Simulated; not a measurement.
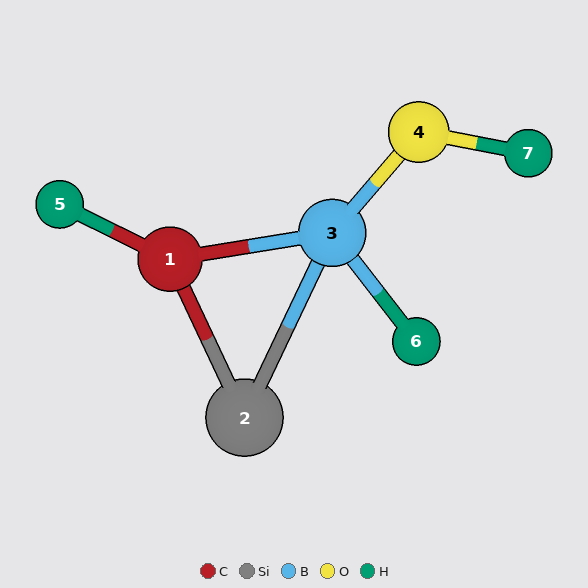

Computed geometry: PBE0-D4/def2-TZVP optimisation. No frequency run is at hand to confirm it as a minimum.

Estimate the angles Si2–C1–B3, Si2–C1–H5, B3–C1–H5, C1–Si2–B3, C1–B3–Si2, C1–B3–O4, C1–B3–H6, Si2–B3–O4, Si2–B3–H6, O4–B3–H6, B3–O4–H7.

| angle | degrees |
| --- | --- |
| Si2–C1–B3 | 84.4 |
| Si2–C1–H5 | 139.2 |
| B3–C1–H5 | 136.4 |
| C1–Si2–B3 | 42.1 |
| C1–B3–Si2 | 53.5 |
| C1–B3–O4 | 139.3 |
| C1–B3–H6 | 107.7 |
| Si2–B3–O4 | 167.2 |
| Si2–B3–H6 | 54.2 |
| O4–B3–H6 | 112.9 |
| B3–O4–H7 | 114.8 |

Time and hardware: the PBE0-D4/def2-TZVP run behind this (7 atoms in its input) took 32 s (wall time) on 2 threads of AMD EPYC 9R45. The host was shared with other jobs. The program was a development build.
